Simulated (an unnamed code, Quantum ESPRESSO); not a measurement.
# Ballistic transmission: 5 layers of MgO(001) between Pt(100) leads, part 2 of 4

Wanted: the transmission near the Fermi level and the conductance of this junction: 5 layers of MgO(001) between Pt(100) leads.

Quantum ESPRESSO 7.5; plane-wave DFT, PBE, GBRV ultrasoft pseudopotentials; cross-check by the unnamed code with PAW datasets.

So far. Step 2 (Self-consistent run): The run needed 41 iterations to bring the estimated error under 1e-07 Ry; the largest force on any atom, held or free, is 1.95 eV/Å.

**3. Transmission with pwcond.x**

Level of this step: transmission by pwcond, lead and junction from one cell; plane-wave DFT, PBE, GBRV ultrasoft pseudopotentials (Quantum ESPRESSO).

prefixt takes both regions from one run: the lead from 0 to bdl, the scattering region from bdl to bds (units of alat). ikind = 1 puts the same lead on both sides. The program's T_tot counts both spins in a run without spin; the tables below give T per spin.

cond.in reads:

```
&inputcond
  outdir = './out'
  prefixt = 'scf'
  tran_file = 'cond.dat'
  bdl = 2.8284271247
  bds = 16.0158795376
  ikind = 1
  ewind = 4.0
  epsproj = 1e-05
  nz1 = 7
  energy0 = 0.4
  denergy = -0.4
/
21
  0.00000000 0.00000000 0.01000000
  0.00000000 0.10000000 0.04000000
  0.00000000 0.20000000 0.04000000
  0.00000000 0.30000000 0.04000000
  0.00000000 0.40000000 0.04000000
  0.00000000 0.50000000 0.02000000
  0.10000000 0.10000000 0.04000000
  0.10000000 0.20000000 0.08000000
  0.10000000 0.30000000 0.08000000
  0.10000000 0.40000000 0.08000000
  0.10000000 0.50000000 0.04000000
  0.20000000 0.20000000 0.04000000
  0.20000000 0.30000000 0.08000000
  0.20000000 0.40000000 0.08000000
  0.20000000 0.50000000 0.04000000
  0.30000000 0.30000000 0.04000000
  0.30000000 0.40000000 0.08000000
  0.30000000 0.50000000 0.04000000
  0.40000000 0.40000000 0.04000000
  0.40000000 0.50000000 0.04000000
  0.50000000 0.50000000 0.01000000
3
```

The run is started by

```
> OMP_NUM_THREADS=1 mpirun -n 4 pwcond.x -in cond.in > cond.out
```

Log:

```text
[banner, memory and clock lines left out]
Program PWCOND v.7.5 starts

          URL

     ./out/scf.save/

     IMPORTANT: XC functional enforced from input :
     Exchange-correlation= PBE
                           (   1   4   3   4   0   0   0)
     Any further DFT definition will be discarded
     Please, verify this is what you really want

     negative rho (up, down):  3.085E+00 0.000E+00
     Reading collected, re-writing distributed wavefunctions

===== INPUT FILE containing all the regions =====

     GEOMETRY:

     lattice parameter (alat)  =       5.3049  a.u.
     the volume                =    2390.9689 (a.u.)^3
     the cross section         =      28.1416 (a.u.)^2
     l of the unit cell        =      16.0159 (alat)
     number of atoms/cell      =           27
     number of atomic types    =            3

     crystal axes: (cart. coord. in units of alat)
               a(1) = (  1.0000  0.0000  0.0000 )
               a(2) = (  0.0000  1.0000  0.0000 )
               a(3) = (  0.0000  0.0000 16.0159 )

   Cartesian axes

     site n.     atom                  positions (alat units)
          1        Pt     tau(  1)=(  0.0000  0.0000 16.0159  )
          2        Pt     tau(  2)=(  0.5000  0.5000  0.7071  )
          3        Pt     tau(  3)=(  0.0000  0.0000  1.4142  )
          4        Pt     tau(  4)=(  0.5000  0.5000  2.1213  )
          5        Pt     tau(  5)=(  0.0000  0.0000  2.8284  )
          6        Pt     tau(  6)=(  0.5000  0.5000  3.5355  )
          7        Pt     tau(  7)=(  0.0000  0.0000  4.2426  )
          8        Pt     tau(  8)=(  0.5000  0.5000  4.9497  )
          9        O      tau(  9)=(  0.5000  0.5000  5.7334  )
         10        Mg     tau( 10)=(  0.0000  0.0000  5.7334  )
         11        O      tau( 11)=(  0.0000  0.0000  6.5171  )
         12        Mg     tau( 12)=(  0.5000  0.5000  6.5171  )
         13        O      tau( 13)=(  0.5000  0.5000  7.3008  )
         14        Mg     tau( 14)=(  0.0000  0.0000  7.3008  )
         15        O      tau( 15)=(  0.0000  0.0000  8.0845  )
         16        Mg     tau( 16)=(  0.5000  0.5000  8.0845  )
         17        O      tau( 17)=(  0.5000  0.5000  8.8682  )
         18        Mg     tau( 18)=(  0.0000  0.0000  8.8682  )
         19        Pt     tau( 19)=(  0.5000  0.5000  9.6519  )
         20        Pt     tau( 20)=(  0.0000  0.0000 10.3590  )
         21        Pt     tau( 21)=(  0.5000  0.5000 11.0661  )
         22        Pt     tau( 22)=(  0.0000  0.0000 11.7732  )
         23        Pt     tau( 23)=(  0.5000  0.5000 12.4803  )
         24        Pt     tau( 24)=(  0.0000  0.0000 13.1875  )
         25        Pt     tau( 25)=(  0.5000  0.5000 13.8946  )
         26        Pt     tau( 26)=(  0.0000  0.0000 14.6017  )
         27        Pt     tau( 27)=(  0.5000  0.5000 15.3088  )

     nr1s                      =           24
     nr2s                      =           24
     nr3s                      =          360
     nr1sx                     =           24
     nr2sx                     =           24
     nr3sx                     =          360
     nr1                       =           24
     nr2                       =           24
     nr3                       =          384
     nr1x                      =           24
     nr2x                      =           24
     nr3x                      =          384

 _______________________________
  Radii of nonlocal spheres:

     type       ibeta     ang. mom.          radius (alat units)
       Pt         1         0                    0.4683
       Pt         2         0                    0.4683
       Pt         3         1                    0.4683
       Pt         4         1                    0.4683
       Pt         5         2                    0.4683
       Pt         6         2                    0.4683
       O          1         0                    0.2362
       O          2         0                    0.2362
       O          3         1                    0.2362
       O          4         1                    0.2362
       O          5         2                    0.2362
       Mg         1         0                    0.2855
       Mg         2         0                    0.2855
       Mg         3         0                    0.2855
       Mg         4         1                    0.2855
       Mg         5         1                    0.2855
       Mg         6         2                    0.2855
       Mg         7         2                    0.2855
----- General information -----

--- T calc. with identical leads (ikind=1) ---

     nrx                       =           24
     nry                       =           24
     nz1                       =            7

     energy0               =         4.0E-01
     denergy               =        -4.0E-01
     nenergy               =          3
     ecut2d                =         4.0E+01
     ewind                 =         4.0E+00
     epsproj               =         1.0E-05

     number of k_|| points=   21
                       cryst. coord.
        k(    1) = (   0.0000000   0.0000000), wk =   0.0100000
        k(    2) = (   0.0000000   0.1000000), wk =   0.0400000
        k(    3) = (   0.0000000   0.2000000), wk =   0.0400000
        k(    4) = (   0.0000000   0.3000000), wk =   0.0400000
        k(    5) = (   0.0000000   0.4000000), wk =   0.0400000
        k(    6) = (   0.0000000   0.5000000), wk =   0.0200000
        k(    7) = (   0.1000000   0.1000000), wk =   0.0400000
        k(    8) = (   0.1000000   0.2000000), wk =   0.0800000
        k(    9) = (   0.1000000   0.3000000), wk =   0.0800000
        k(   10) = (   0.1000000   0.4000000), wk =   0.0800000
        k(   11) = (   0.1000000   0.5000000), wk =   0.0400000
        k(   12) = (   0.2000000   0.2000000), wk =   0.0400000
        k(   13) = (   0.2000000   0.3000000), wk =   0.0800000
        k(   14) = (   0.2000000   0.4000000), wk =   0.0800000
        k(   15) = (   0.2000000   0.5000000), wk =   0.0400000
        k(   16) = (   0.3000000   0.3000000), wk =   0.0400000
        k(   17) = (   0.3000000   0.4000000), wk =   0.0800000
        k(   18) = (   0.3000000   0.5000000), wk =   0.0400000
        k(   19) = (   0.4000000   0.4000000), wk =   0.0400000
        k(   20) = (   0.4000000   0.5000000), wk =   0.0400000
        k(   21) = (   0.5000000   0.5000000), wk =   0.0100000
----- Information about left/right lead -----

     nocros                   =           18
     noins                    =           54
     norb                     =           90
     norbf                    =          412
     nrz                      =           64

[...]
409        1       6        2        2   taunew( 409)=(  0.0000  0.0000 13.1875)
      410        1       6        2        3   taunew( 410)=(  0.0000  0.0000 13.1875)
      411        1       6        2        4   taunew( 411)=(  0.0000  0.0000 13.1875)
      412        1       6        2        5   taunew( 412)=(  0.0000  0.0000 13.1875)
 ngper, shell number =           89          15
 ngper, n2d =           89          71
---  E-Ef =    0.4000000  k =    0.0000000   0.0000000
---  ie =          1  ik =          1
 Nchannels of the left tip =            3
 Right moving states:
   k1(2pi/a)   k2(2pi/a)   E-Ef (eV)
  -0.1080212  -0.0000012   0.4000000
  -0.1080212  -0.0000012   0.4000000
  -0.3164408  -0.0000015   0.4000000
 Left moving states:
   k1(2pi/a)   k2(2pi/a)   E-Ef (eV)
   0.1080211  -0.0000012   0.4000000
   0.1080211  -0.0000012   0.4000000
   0.3164406  -0.0000015   0.4000000

 to transmit
 Band j to band i transmissions and reflections:
    j         i     |T_ij|^2    |R_ij|^2

    1 -->     1     0.00000     0.17250
    1 -->     2     0.00000     0.82750
    1 -->     3     0.00000     0.00000
   Total T_j, R_j =    0.00000  1.00000

    2 -->     1     0.00000     0.82750
    2 -->     2     0.00000     0.17250
    2 -->     3     0.00000     0.00000
   Total T_j, R_j =    0.00000  1.00000

    3 -->     1     0.00000     0.00000
    3 -->     2     0.00000     0.00000
    3 -->     3     0.01452     0.98548
   Total T_j, R_j =    0.01452  0.98548

E-Ef(ev), T(x2 spins) =    0.4000000   0.0290480
---  E-Ef =    0.0000000  k =    0.0000000   0.0000000
---  ie =          2  ik =          1
 Nchannels of the left tip =            4
 Right moving states:
   k1(2pi/a)   k2(2pi/a)   E-Ef (eV)
  -0.0645049  -0.0000022   0.0000000
  -0.3388362  -0.0000012   0.0000000
  -0.3388362  -0.0000012   0.0000000
  -0.3713998  -0.0000016   0.0000000
 Left moving states:
   k1(2pi/a)   k2(2pi/a)   E-Ef (eV)
   0.0645049  -0.0000022   0.0000000
   0.3388362  -0.0000012   0.0000000
   0.3388362  -0.0000012   0.0000000
   0.3713996  -0.0000016   0.0000000

 to transmit
 Band j to band i transmissions and reflections:
    j         i     |T_ij|^2    |R_ij|^2

    1 -->     1     0.00000     1.00000
    1 -->     2     0.00000     0.00000
    1 -->     3     0.00000     0.00000
    1 -->     4     0.00000     0.00000
   Total T_j, R_j =    0.00000  1.00000

    2 -->     1     0.00000     0.00000
    2 -->     2     0.00000     0.28901
    2 -->     3     0.00000     0.71099
    2 -->     4     0.00000     0.00000
   Total T_j, R_j =    0.00000  1.00000

    3 -->     1     0.00000     0.00000
    3 -->     2     0.00000     0.71099
    3 -->     3     0.00000     0.28901
    3 -->     4     0.00000     0.00000
   Total T_j, R_j =    0.00000  1.00000

    4 -->     1     0.00000     0.00000
    4 -->     2     0.00000     0.00000
    4 -->     3     0.00000     0.00000
    4 -->     4     0.00761     0.99239
   Total T_j, R_j =    0.00761  0.99239

E-Ef(ev), T(x2 spins) =    0.0000000   0.0152280
---  E-Ef =   -0.4000000  k =    0.0000000   0.0000000
---  ie =          3  ik =          1
 Nchannels of the left tip =            4
 Right moving states:
   k1(2pi/a)   k2(2pi/a)   E-Ef (eV)
   0.3484215  -0.0000022  -0.4000000
  -0.4260277  -0.0000017  -0.4000000
  -0.4854476  -0.0000011  -0.4000000
  -0.4854476  -0.0000011  -0.4000000
 Left moving states:
   k1(2pi/a)   k2(2pi/a)   E-Ef (eV)
  -0.3484215  -0.0000022  -0.4000000
   0.4260275  -0.0000017  -0.4000000
   0.4854527  -0.0000011  -0.4000000
   0.4854527  -0.0000011  -0.4000000

 to transmit
 Band j to band i transmissions and reflections:
    j         i     |T_ij|^2    |R_ij|^2

    1 -->     1     0.00000     1.00000
    1 -->     2     0.00000     0.00000
    1 -->     3     0.00000     0.00000
    1 -->     4     0.00000     0.00000
   Total T_j, R_j =    0.00000  1.00000

    2 -->     1     0.00000     0.00000
    2 -->     2     0.00472     0.99528
    2 -->     3     0.00000     0.00000
    2 -->     4     0.00000     0.00000
   Total T_j, R_j =    0.00472  0.99528

    3 -->     1     0.00000     0.00000
    3 -->     2     0.00000     0.00000
    3 -->     3     0.00000     0.00135
    3 -->     4     0.00000     0.99865
   Total T_j, R_j =    0.00000  1.00000

    4 -->     1     0.00000     0.00000
    4 -->     2     0.00000     0.00000
    4 -->     3     0.00000     0.99865
    4 -->     4     0.00000     0.00135
   Total T_j, R_j =    0.00000  1.00000

E-Ef(ev), T(x2 spins) =   -0.4000000   0.0094392
 ngper, shell number =           91          47
 ngper, n2d =           91          70
[... further energies and points left out ...]
---  E-Ef =    0.4000000  k =    0.5000000   0.5000000
---  ie =          1  ik =         21
 Nchannels of the left tip =            2
 Right moving states:
   k1(2pi/a)   k2(2pi/a)   E-Ef (eV)
  -0.0410166  -0.0000014   0.4000000
  -0.0410166  -0.0000014   0.4000000
 Left moving states:
   k1(2pi/a)   k2(2pi/a)   E-Ef (eV)
   0.0410165  -0.0000014   0.4000000
   0.0410165  -0.0000014   0.4000000

 to transmit
 Band j to band i transmissions and reflections:
    j         i     |T_ij|^2    |R_ij|^2

    1 -->     1     0.00000     1.00000
    1 -->     2     0.00000     0.00000
   Total T_j, R_j =    0.00000  1.00000

    2 -->     1     0.00000     0.00000
    2 -->     2     0.00000     1.00000
   Total T_j, R_j =    0.00000  1.00000

E-Ef(ev), T(x2 spins) =    0.4000000   0.0000013
---  E-Ef =    0.0000000  k =    0.5000000   0.5000000
---  ie =          2  ik =         21
 Nchannels of the left tip =            2
 Right moving states:
   k1(2pi/a)   k2(2pi/a)   E-Ef (eV)
  -0.1405101  -0.0000013   0.0000000
  -0.1405101  -0.0000013   0.0000000
 Left moving states:
   k1(2pi/a)   k2(2pi/a)   E-Ef (eV)
   0.1405100  -0.0000013   0.0000000
   0.1405100  -0.0000013   0.0000000

 to transmit
 Band j to band i transmissions and reflections:
    j         i     |T_ij|^2    |R_ij|^2

    1 -->     1     0.00000     0.99931
    1 -->     2     0.00000     0.00069
   Total T_j, R_j =    0.00000  1.00000

    2 -->     1     0.00000     0.00069
    2 -->     2     0.00000     0.99931
   Total T_j, R_j =    0.00000  1.00000

E-Ef(ev), T(x2 spins) =    0.0000000   0.0000074
---  E-Ef =   -0.4000000  k =    0.5000000   0.5000000
---  ie =          3  ik =         21
 Nchannels of the left tip =            4
 Right moving states:
   k1(2pi/a)   k2(2pi/a)   E-Ef (eV)
  -0.2151537  -0.0000013  -0.4000000
  -0.2151537  -0.0000013  -0.4000000
  -0.3424911  -0.0000042  -0.4000000
  -0.3427331  -0.0000009  -0.4000000
 Left moving states:
   k1(2pi/a)   k2(2pi/a)   E-Ef (eV)
   0.2151537  -0.0000013  -0.4000000
   0.2151537  -0.0000013  -0.4000000
   0.3424912  -0.0000042  -0.4000000
   0.3427331  -0.0000009  -0.4000000

 to transmit
 Band j to band i transmissions and reflections:
    j         i     |T_ij|^2    |R_ij|^2

    1 -->     1     0.00000     0.88135
    1 -->     2     0.00000     0.11865
    1 -->     3     0.00000     0.00000
    1 -->     4     0.00000     0.00000
   Total T_j, R_j =    0.00000  1.00000

    2 -->     1     0.00000     0.11865
    2 -->     2     0.00000     0.88135
    2 -->     3     0.00000     0.00000
    2 -->     4     0.00000     0.00000
   Total T_j, R_j =    0.00000  1.00000

    3 -->     1     0.00000     0.00000
    3 -->     2     0.00000     0.00000
    3 -->     3     0.00000     1.00000
    3 -->     4     0.00000     0.00000
   Total T_j, R_j =    0.00000  1.00000

    4 -->     1     0.00000     0.00000
    4 -->     2     0.00000     0.00000
    4 -->     3     0.00000     0.00000
    4 -->     4     0.00000     1.00000
   Total T_j, R_j =    0.00000  1.00000

E-Ef(ev), T(x2 spins) =   -0.4000000   0.0000145
   T_tot     0.40000      0.10616E-02
   T_tot     0.00000      0.42027E-03
   T_tot    -0.40000      0.14374E-03

Note: The following floating-point exceptions are signalling: IEEE_UNDERFLOW_FLAG
Note: The following floating-point exceptions are signalling: IEEE_UNDERFLOW_FLAG
Note: The following floating-point exceptions are signalling: IEEE_UNDERFLOW_FLAG
Note: The following floating-point exceptions are signalling: IEEE_UNDERFLOW_FLAG
```

Numbers from this step:

| Quantity | Value |
| --- | --- |
| lead channels at the Fermi level, one spin | 1.980 |
| transmission at the Fermi level, one spin | 2.10e-4 |
| conductance | 2.10e-4 G₀ |

Per spin; mean over the k mesh across the current. Table of open channels, zone mean by energy, zero at the Fermi level:

```tsv
energy (eV)	open channels, zone mean
-0.400	2.4
0.000	1.98
0.400	1.05
```

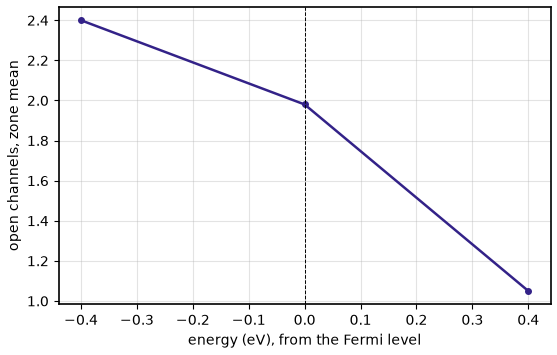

Open channels, zone mean, plotted against energy.

Per spin; mean over the k mesh across the current. Table of transmission, zone mean by energy, zero at the Fermi level:

```tsv
energy (eV)	transmission, zone mean
-0.400	7.2e-5
0.000	2.1e-4
0.400	5.3e-4
```

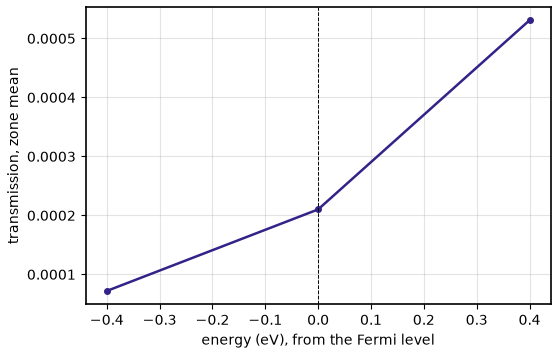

Transmission, zone mean, plotted against energy.

At 0.000 eV; k in fractions of b1, b2. Transmission by k point:

```tsv
k1	k2	weight	t	channels
0	0	0.01	0.007614	4
0	0.1	0.04	0.002469	2
0	0.2	0.04	1.33e-5	2
0	0.3	0.04	2.39e-5	3
0	0.4	0.04	1.10e-5	4
0	0.5	0.02	0	2
0.1	0.1	0.04	7.18e-4	2
0.1	0.2	0.08	5.75e-6	2
0.1	0.3	0.08	7.05e-6	1
0.1	0.4	0.08	2.15e-6	2
0.1	0.5	0.04	8.65e-6	4
0.2	0.2	0.04	3.00e-7	2
0.2	0.3	0.08	5.00e-7	2
0.2	0.4	0.08	0	0
0.2	0.5	0.04	3.00e-7	4
0.3	0.3	0.04	3.00e-7	2
0.3	0.4	0.08	3.52e-5	1
0.3	0.5	0.04	2.00e-6	4
0.4	0.4	0.04	8.00e-7	2
0.4	0.5	0.04	0	0
0.5	0.5	0.01	3.70e-6	2
```

By routine:

```tsv
routine	calls
PWCOND	1
scatter_forw	126
local	21
compbs	63
compbs_2	63
init	1
poten	1
```

The run is unpolarised; a magnetic state was not tried, may lie lower and would change T.

At no point does T exceed the number of channels.

(Part 2 of 4 ends here.)

[Logs are printed without paths, hosts, clocks, repeated set-up lines and the standing remarks that a program may print on its own settings, such as how far it seeks lower states.]

[Hosts, paths, dates, database ids (printed as entryN), source tags and the programs' standing remarks are cut or masked in the printed files.]

[Maps of the electrostatic potential energy from the unnamed code leave out the sawtooth potential of an applied field or a dipole correction, so their vacuum need not be flat; planar profiles and work functions include it.]
